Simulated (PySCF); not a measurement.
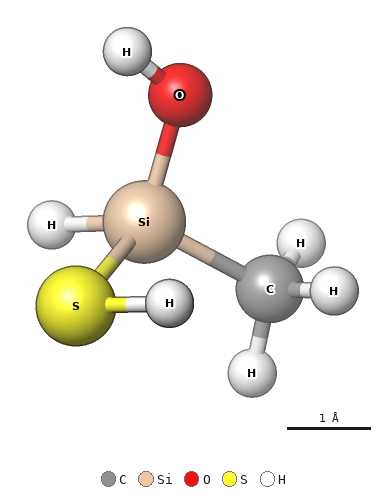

Figure 1. The input geometry (ball-and-stick view, seen at a tilt).

# CH6OSSi: polarizability calculation

- system: CH6OSSi
- method: BP86/def2-SVP, RKS (PySCF 2.14.0)

The geometry comes from this level: PBE0-D4/def2-TZVP.

### Input file (calc.py)
```python
import numpy
from pyscf import gto, dft
from pyscf.prop.polarizability import rks

mol = gto.M(
    atom='''
C     -1.801665     1.725131    -0.696175
Si    -0.059904    -1.094340     0.428023
O      1.249298    -0.262861     3.124473
S      2.678120    -2.430755    -2.234790
H     -2.800007     1.308257    -2.452676
H     -3.177763     2.324741     0.722253
H     -0.505502     3.295304    -1.036893
H     -1.728721    -3.334422     0.730946
H      2.428487    -1.429389     3.853530
H      3.875072    -0.198421    -2.433589
''',
    basis='def2-svp',
    verbose=3,
    unit='bohr',
    max_memory=1860,
    charge=0,
)

mf = dft.RKS(mol)
mf.xc = 'bp86'
mf.conv_tol = 1e-10
mf.grids.level = 3
mf.kernel()
if not mf.converged:
    mf = mf.newton().run(mf.mo_coeff, mf.mo_occ)

energy = mf.e_tot
print(f'total energy: {energy:.8f} hartree')
pol = rks.Polarizability(mf)
alpha = pol.polarizability()
print('isotropic polarizability %.4f bohr^3' % (numpy.trace(alpha) / 3))
alpha_w = pol.polarizability_with_freq(freq=0.0774)
```

Run on 1 thread of Arm Neoverse V1, 24 GiB of memory available, shared host.

Launched with:
```bash
OMP_NUM_THREADS=1 python calc.py
```

### Log
```
converged SCF energy = -804.467403161224
total energy: -804.46740316 hartree
isotropic polarizability 51.8418 bohr^3
```

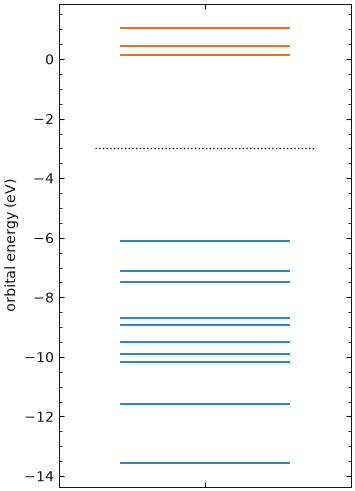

Figure 2. Orbital energies near the frontier; the dotted line parts filled from empty levels, and levels within 0.02 eV of each other stand side by side. Highest filled −6.11 eV, lowest empty 0.13 eV, 6.24 eV apart.

### Key numbers

| quantity | value |
| --- | --- |
| outcome | converged |
| total energy | −804.467403 hartree |
| basis functions | 94 |
| HOMO | −6.11 eV |
| LUMO | 0.13 eV |
| dipole moment | 0.90 D |
| wall time | 8.9 min |
| peak memory | 0.52 GiB |
